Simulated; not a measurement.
## Run report: C$_{8}$HCl, single-point calculation

- system: C$_{8}$HCl (slab, 10 atoms in the cell)
- method: DFT PBE+D3(BJ), scalar-relativistic, plane waves, PAW, PAW set soft_1, no spin polarisation

Figures and captions count atoms from 1; the log counts them from 0 in places.

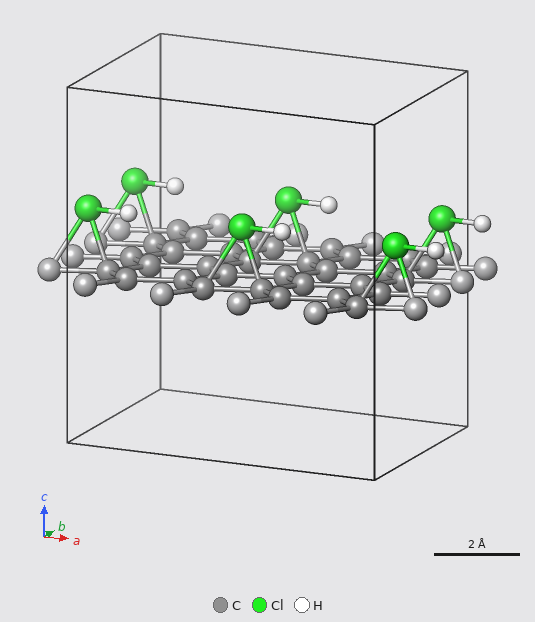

Fig. 1: The input geometry (ball-and-stick view of the 2 × 2 repeat of the cell, with the vacuum cut short, seen slightly off an axis; neighbours outside the cell are drawn fainter). An atom can appear more than once, as a periodic image.

Input:
```yaml
crystal:
  lattice:
    - [4.9314011751, 0.0, 0.0]
    - [-2.4657005876, 4.2707186939, 0.0]
    - [0.0, 0.0, 18.0]
  atoms:
    - { symbol: C, position: [0.1666666667, 0.3333333333, 0.2222222222] }
    - { symbol: C, position: [0.1666666667, 0.8333333333, 0.2222222222] }
    - { symbol: C, position: [0.6666666667, 0.3333333333, 0.2222222222] }
    - { symbol: C, position: [0.6666666667, 0.8333333333, 0.2222222222] }
    - { symbol: C, position: [0.3333333333, 0.1666666667, 0.2222222222] }
    - { symbol: C, position: [0.3333333333, 0.6666666667, 0.2222222222] }
    - { symbol: C, position: [0.8333333333, 0.1666666667, 0.2222222222] }
    - { symbol: C, position: [0.8333333333, 0.6666666667, 0.2222222222] }
    - { symbol: Cl, position: [0.0358721973, 0.3333333333, 0.3022222222] }
    - { symbol: H, position: [0.297461136, 0.3333333333, 0.3022222222] }
basis:
  ecutwfc: 420
kpoints:
  mp_grid: { grid: [6, 6, 1] }
hamiltonian:
  xc: pbe
  pseudopotentials: { kind: paw, paw: { folder: soft_1 } }
  dispersion: d3bj
scf:
  occupations: { method: gaussian, width: 0.1 }
output:
  forces: true
  eigenvalues: true
  write_density: true
  write_potential: true
  elf: true
  volumetric_format: npy
efield:
  axis: 3
  dipole_correction: true
  ramp_width: 0.04
```

Run on 1 thread of Arm Neoverse V1, 24 GiB of memory available, shared host.

Launch command:
```bash
dft run input.yaml --threads 1 --pin off --max-ram 3072MiB --backend cpu --events-out ev --progress --plain --runs-dir out
```

Output:
```
Engine: dft, aarch64-unknown-linux-gnu
Pseudopotentials: kind: paw
Pseudopotential: C, paw, valence charge 4, recommended cutoff 420 eV (normal), [file]
Pseudopotential: Cl, paw, valence charge 7, recommended cutoff 420 eV (normal), [file]
Pseudopotential: H, paw, valence charge 1, recommended cutoff 420 eV (normal), [file]
Functional definition: PBE
  parameter kappa = 0.804
  parameter beta = 0.06672455060314922
  exchange = pbe_x(kappa = kappa, mu = beta*pi^2/3)
  correlation = pbe_c(beta = beta)
Crystal: 10 atoms, lattice volume = 379.091 Å³
Basis set: ecut = 420 eV, 7375 PW (Γ), exchange–correlation on 72×72×250 points (8 copies of the dense FFT grid, shifted against one another)
Bands: 30, of which v1, the nominal top of the filled ones, is band 20 counted from 1 (19 counted from 0)
Symmetry: 1 space group operations
Space group: P1 (ITA 1), of the structure as read, at distance tolerance 7.2e-5 Å
k-points: 20 of 36 (time reversal used)
Non-local potential: C, projectors of the file, l = 0: 2, l = 1: 2, l = 2: 1
Non-local potential: Cl, projectors of the file, l = 0: 2, l = 1: 2, l = 2: 1
Non-local potential: H, projectors of the file, l = 0: 2, l = 1: 1
PAW form: soft (Blöchl's): semilocal exchange-correlation on the pseudo side does not see the compensation charge
PAW one-centre angular grid: C, 110 points (default); XC on 64 Gauss nodes
PAW one-centre angular grid: Cl, 110 points (default); XC on 64 Gauss nodes
PAW one-centre angular grid: H, 110 points (default); XC on 64 Gauss nodes
Initial density: superposition of atomic densities (neutral atoms: chi_scale 0, normalization atom)
Initial wavefunctions: pseudopotential atomic-orbital guess
Functional: x = pbe(κ = 0.804, μ = 0.2195149727645171), c = pbe(β = 0.06672455060314922)
SCF iter   1: F=—  HF=-3099.791951 eV  |F-HF|=—  |Δ(HF+E_count)|=         —  Δρ=6.21e-2  dr2=2.18e1  ethr=3.10e-3  p=0.000 e·Å  D=1.26e-6 V/Å  ΔV_dip=-0.00 eV  dr2_dipole=7.46e-1  V_vac-E_F(+/−)=6.30/6.30 eV  ⟨swp⟩=9.6  Hψ=4304  notcnv=0  defer=26
efield: sawtooth ramp at fractional position 0.7422 (placed from the atoms, in the widest stretch of the axis that holds none; the zero of the levels goes with the place), width 0.0400; the density the first Hamiltonian is built on has a dipole p = 0.000 e·Å; the dipole correction subtracts the counter field D = 1.26e-6 V/Å, which shifts the + side's vacuum level by -0.00 eV against the − side's; the planar-averaged density in the ramp window peaks in size at 8.9e-7 e/Å³
preconditioner: auto → LDOS  [insulator: Δε(μ)=0.117 eV  Ē_g=15.445 eV  σ=0.100 eV  W_gap=0.59  n_scr=52 (ndim 8)  ℏωp=11.8 eV  f_vac=0.717  D(μ)=0.51/eV (n_scr^D=2)  ε∞_Penn≈1.6  β→1.0]
SCF iter   2: F=—  HF=-3096.280556 eV  |F-HF|=—  |Δ(HF+E_count)|=    3.51e0  Δρ=3.69e-2  dr2=1.84e1  ethr=3.10e-3  p=0.431 e·Å  D=2.06e-1 V/Å  ΔV_dip=-3.70 eV  dr2_dipole=3.95e0  V_vac-E_F(+/−)=0.20/3.90 eV  ⟨swp⟩=7.0  Hψ=2237  notcnv=0  defer=85
SCF iter   3: F=—  HF=-3092.980256 eV  |F-HF|=—  |Δ(HF+E_count)|=    3.30e0  Δρ=6.07e-3  dr2=2.53e-1  ethr=3.10e-3  p=0.110 e·Å  D=5.24e-2 V/Å  ΔV_dip=-0.94 eV  dr2_dipole=1.86e-2  V_vac-E_F(+/−)=2.85/3.78 eV  ⟨swp⟩=5.5  Hψ=1930  notcnv=0  defer=68
SCF iter   4: F=—  HF=-3092.943177 eV  |F-HF|=—  |Δ(HF+E_count)|=   3.71e-2  Δρ=2.20e-3  dr2=3.96e-2  ethr=6.32e-4  p=0.044 e·Å  D=2.12e-2 V/Å  ΔV_dip=-0.38 eV  dr2_dipole=2.72e-3  V_vac-E_F(+/−)=3.25/3.63 eV  ⟨swp⟩=4.2  Hψ=1240  notcnv=0  defer=83
SCF iter   5: F=—  HF=-3092.934288 eV  |F-HF|=—  |Δ(HF+E_count)|=   8.89e-3  Δρ=9.16e-4  dr2=6.63e-3  ethr=9.89e-5  p=0.062 e·Å  D=2.96e-2 V/Å  ΔV_dip=-0.53 eV  dr2_dipole=1.69e-3  V_vac-E_F(+/−)=2.98/3.51 eV  ⟨swp⟩=2.0  Hψ=929  notcnv=0  defer=83
SCF iter   6: F=—  HF=-3092.933172 eV  |F-HF|=—  |Δ(HF+E_count)|=   1.12e-3  Δρ=3.62e-4  dr2=8.35e-4  ethr=1.66e-5  p=0.085 e·Å  D=4.05e-2 V/Å  ΔV_dip=-0.73 eV  dr2_dipole=1.20e-4  V_vac-E_F(+/−)=2.76/3.49 eV  ⟨swp⟩=2.5  Hψ=946  notcnv=0  defer=83
SCF iter   7: F=—  HF=-3092.933139 eV  |F-HF|=—  |Δ(HF+E_count)|=   3.23e-5  Δρ=1.48e-4  dr2=1.37e-4  ethr=2.09e-6  p=0.096 e·Å  D=4.57e-2 V/Å  ΔV_dip=-0.82 eV  dr2_dipole=2.18e-6  V_vac-E_F(+/−)=2.67/3.49 eV  ⟨swp⟩=2.0  Hψ=941  notcnv=0  defer=83
SCF iter   8: F=—  HF=-3092.933141 eV  |F-HF|=—  |Δ(HF+E_count)|=   1.27e-6  Δρ=3.22e-5  dr2=6.61e-6  ethr=3.42e-7  p=0.098 e·Å  D=4.69e-2 V/Å  ΔV_dip=-0.84 eV  dr2_dipole=1.27e-6  V_vac-E_F(+/−)=2.64/3.49 eV  ⟨swp⟩=2.0  Hψ=834  notcnv=0  defer=83
SCF iter   9: F=—  HF=-3092.933027 eV  |F-HF|=—  |Δ(HF+E_count)|=   1.14e-4  Δρ=6.27e-6  dr2=2.08e-7  ethr=1.65e-8  p=0.099 e·Å  D=4.74e-2 V/Å  ΔV_dip=-0.85 eV  dr2_dipole=3.97e-9  V_vac-E_F(+/−)=2.64/3.49 eV  ⟨swp⟩=2.4  Hψ=1057  notcnv=0  defer=83
SCF iter  10: F=-3092.933027 eV  HF=-3092.933027 eV  |F-HF|=1.06e-8  |Δ(HF+E_count)|=   5.60e-7  Δρ=2.22e-6  dr2=2.63e-8  ethr=2.50e-10  p=0.100 e·Å  D=4.75e-2 V/Å  ΔV_dip=-0.86 eV  dr2_dipole=1.64e-9  V_vac-E_F(+/−)=2.63/3.49 eV  ⟨swp⟩=28.6  Hψ=7464  notcnv=0
SCF 1 converged in 10 iterations: F = -3092.933027 eV  dr2 = 2.63e-8
  greatest PAW one-centre occupation: 0.927 electrons in one spin orbital (limit 2), on the Cl atom at site 8 (counted from 0), in its partial waves of l = 0
```

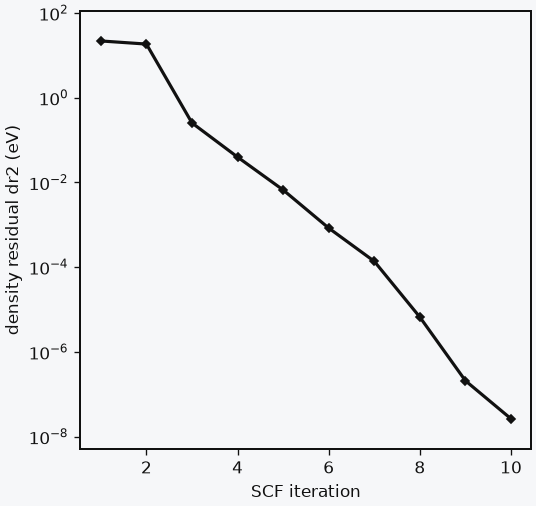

Fig. 2: Convergence of the self-consistent field: density residual dr2 against the SCF iteration. The residual falls at every step.

```
WARN: The output density's exchange-correlation potential varies sharply where the density is thin. Do not read a vacuum level from v_tot or v_xc, or from such a field of the output density. On a cell that repeats whose density bears no net charge and no dipole along the vacuum's axis use v_es (v_loc + v_h of the components); under efield.dipole_correction with no amplitude use v_es + v_field, which holds any external_charges[].barrier, or the levels of the report's work_function block, which leave it out; under a non-zero efield.amplitude the vacuum is tilted and has no level; on a cell that repeats and bears such a dipole with no correction it is tilted too, and efield.dipole_correction with no amplitude gives each side of its ramp a level where efield: is served; in a cell that repeats whose density bears a net charge (total_charge, or a fill off its count) it is curved and has none; of a slab under crystal.periodic whose density bears no net charge use v_es, which has a level on each side, short of where the two are joined; of another it falls or rises all the way out and has none; of a slab beside external_charges read slab_vacuum_level instead, which it has where they leave it neutral. The grid or the basis barely resolves most such structure, and the values can differ between equally converged runs; as a rule a tighter scf.convergence.dr2_threshold does not remove it. Where the density itself ripples (under the LDA too) a higher basis.ecutwfc lessens it. The files hold the spikes' plane waves up to the density's cutoff. Files: v_tot_of_output_density and the like, and their columns of v_z.tsv (output.write_potential); v_xc_of_output_density and the like, and their columns of v_comp_z.tsv (output.write_potential_components). Measured: with its Gaussian average of σ = 0.25 Å subtracted twice, the exchange-correlation potential is over 0.1 eV at 60 of the grid points where the equally averaged density (valence and model cores) is under 1e-3 e/Å³, and 0.233 eV at the most among them, at an averaged density of 7.6e-4 e/Å³. The input density's (outcome.potential() and, of a run that writes arrays, v_tot and v_xc) is over 0.1 eV, so measured, at 61 points of its own thin density, 0.233 eV at the most. See output.write_potential in the manual, Limitations
SCF converged after 10 iterations
Free energy (F): -3092.933027 eV
Harris-Foulkes:  -3092.933027 eV  (|F-HF|=1.06e-8)
Internal energy: -3092.933027 eV  (E = F + TS)
E sigma→0 (E₀):  -3092.933027 eV
Entropy (-TS):   -0.000000 eV (-0.000 meV/atom)
Fermi energy:    -0.298284 eV
Dipole field:    D = 0.047569 V/Å  (p = 0.099656 e·Å, saw-weighted, corrected)
Work function:   Φ+ = 2.6337 eV   Φ− = 3.4899 eV
Levels:          The Fermi level and band energies are counted from a zero that moves with the ramp; work functions are not
--- Per-component energies (eV) ---
  E_band       = -442.818649
  E_kinetic    = 908.242390
  E_local      = -16400.882660  (includes V_loc(G=0)·N_el)
  E_nonlocal   = 221.849366
  E_hartree    = 7748.419629
  E_xc         = -500.075166
  E_vxc        = -601.483258  (∫ρ·V_xc dr)
  E_paw        = -1462.038599  (= ΣΔE_a)
  E_vpaw       = -68.208250  (= ΣTr[D̂ρ^β])
  E_aug_tail   = -0.000693  (compensation charges beyond the density's cutoff)
  E_efield     = 0.002370  (sawtooth field / dipole correction)
  E_vefield    = 0.826731  (∫n·V_field dr)
  E_ewald      = 6392.492757
  E_disp       = -0.942421  (pairwise vdW)
  E_smearing   = -0.000000  (= −TS)
  E_closure    = 0.000000  (closes the sum)
  Σ components = -3092.933027   (vs F -3092.933027, Δ=0.00e0)
--- Forces (eV/Å), atoms counted from 1 ---
  atom   1  C      2.26621476     1.12763332    -7.27085485
  atom   2  C     -0.34478689    -0.20109137    -0.73211523
  atom   3  C     -1.22395024     0.16601656    -1.97326940
  atom   4  C     -0.63613442    -1.43333792    -0.55498618
  atom   5  C      2.65424205    -1.04271942    -0.53465313
  atom   6  C      0.98117934     4.79874764    -3.53154235
  atom   7  C     -5.87584548    -3.73072951    -6.05552762
  atom   8  C      0.47005334     0.83092095    -0.33832301
  atom   9  Cl    -2.23656337    -0.81943471    17.02609251
  atom  10  H      3.94557645     0.30396364     3.96486177
  max |Σ_I F_I| component: 3.17e-4 eV/Å
--- Band table (eV; the first three rows and the last of 20) ---
  k-point 0: bands = ["-25.9145", "-19.5958", "-17.6736", "-16.2471", "-15.9952", "-15.5584", "-15.0318", "-14.7056", "-10.6728", "-10.2061", "-8.9134", "-8.6297", "-8.0883", "-7.2997", "-6.2745", "-4.7906", "-4.6966", "-4.0835", "-2.8482", "-1.3396", "0.0657", "0.8535", "1.1096", "1.4882", "2.6729", "2.8680", "3.5822", "4.1037", "4.2250", "4.6586"]
  k-point 1: bands = ["-25.8919", "-19.6286", "-17.8298", "-16.9841", "-16.2488", "-15.1156", "-14.6546", "-13.5064", "-10.7333", "-10.2647", "-9.3936", "-8.5981", "-8.2806", "-7.4962", "-6.0702", "-5.3518", "-5.0552", "-4.3995", "-2.8908", "-1.1183", "0.2245", "1.0018", "1.2717", "1.8054", "2.8560", "3.0912", "3.6985", "4.2711", "4.5017", "5.1416"]
  k-point 2: bands = ["-25.8456", "-19.6812", "-18.1114", "-17.7582", "-16.4637", "-14.2377", "-13.7194", "-11.8250", "-11.0020", "-10.7504", "-9.5571", "-9.3053", "-8.2114", "-7.8767", "-6.9118", "-5.8955", "-5.5006", "-4.7873", "-2.9329", "-0.8284", "0.3410", "1.1928", "2.0165", "2.6090", "3.3549", "3.6307", "3.8918", "4.5466", "4.9139", "5.5239"]
  k-point 19: bands = ["-25.8123", "-19.8820", "-18.2590", "-17.8302", "-16.3613", "-13.6122", "-12.9005", "-12.7300", "-10.9399", "-10.1718", "-9.6807", "-8.9638", "-8.8645", "-8.1724", "-7.0934", "-6.3102", "-5.6515", "-5.1194", "-2.6276", "-1.2524", "0.3457", "1.7872", "2.8955", "3.1185", "3.5891", "3.8199", "4.4252", "4.6420", "4.8196", "5.0381"]
```

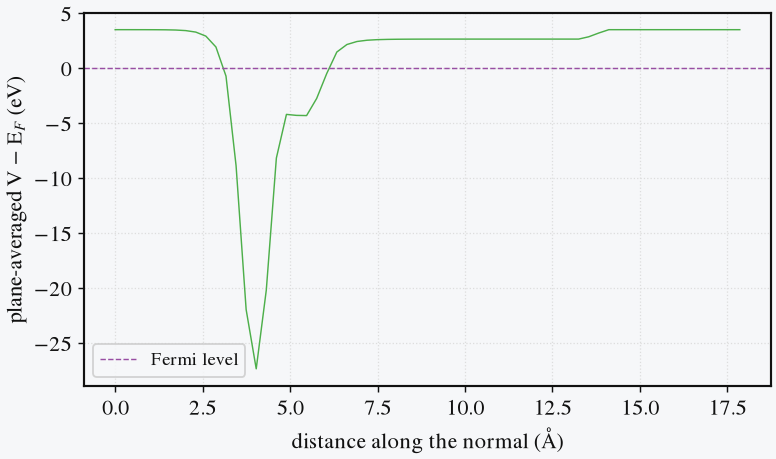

Fig. 3: Plane average of the electrostatic potential energy of an electron across the cell, from the Fermi level. The vacuum level lies 2.63 eV above the Fermi level on the upper side and 3.49 eV on the lower.

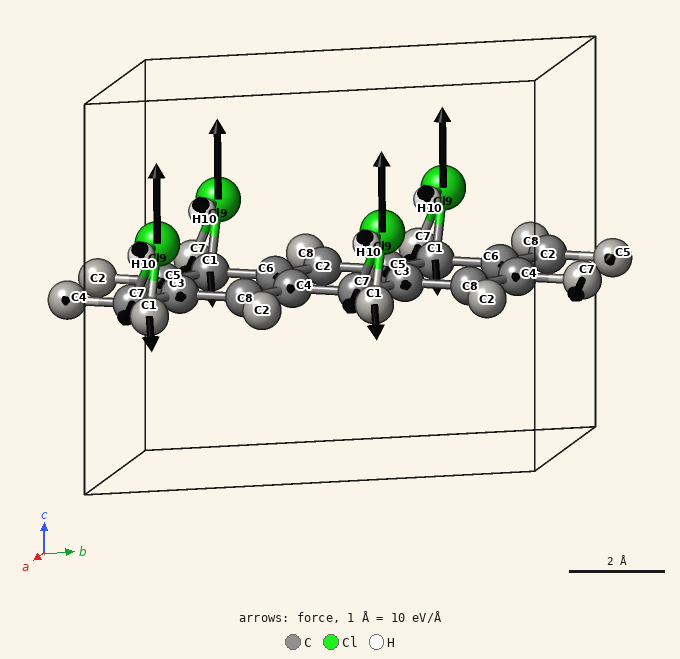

Fig. 4: Forces on the atoms as black arrows (ball-and-stick view of the 1 × 2 repeat of the cell, with the vacuum cut short, seen slightly off an axis; neighbours outside the cell are drawn fainter; atoms are numbered from 1 in the order of the input); the smallest are left out. The largest act on Cl9 (17.19 eV/Å); C7 (9.23 eV/Å); C1 (7.70 eV/Å); C6 (6.04 eV/Å), among others. The geometry is not a stationary point of this energy.

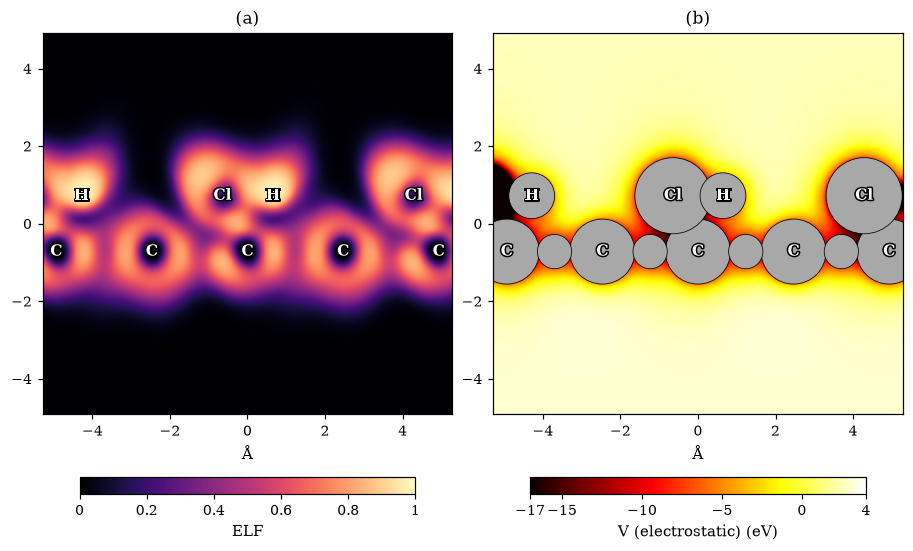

Fig. 5: (a) electron localisation function; (b) electrostatic potential energy of an electron on the (010) plane of the calculation cell, a cut from vacuum to vacuum. Grey discs, where drawn, cover atomic cores. Atoms in the plane: C, Cl and H. Cl–H (1.29 Å): the ELF climbs to about 0.95 towards the hydrogen, as it does in any bond to H (a covalent bond by its length). In a PAW calculation such maps are meaningful between the atoms, not at the nuclei.

Summary:

| quantity | value |
| --- | --- |
| outcome | converged |
| electrons treated | 40 |
| free energy | −3092.9330 eV |
| work function, top face | 2.63 eV |
| work function, bottom face | 3.49 eV |
| Fermi energy | −0.298 eV |
| gap on the k-point mesh | 0.65 eV |
| work function (upper face) | 2.63 eV |
| largest force (length of the vector) | 17.192 eV/Å |
| wall time | 33 s |
| peak memory | 0.53 GiB |

Notes:

Warnings of the run: the exchange-correlation potential is rough where the density is thin.
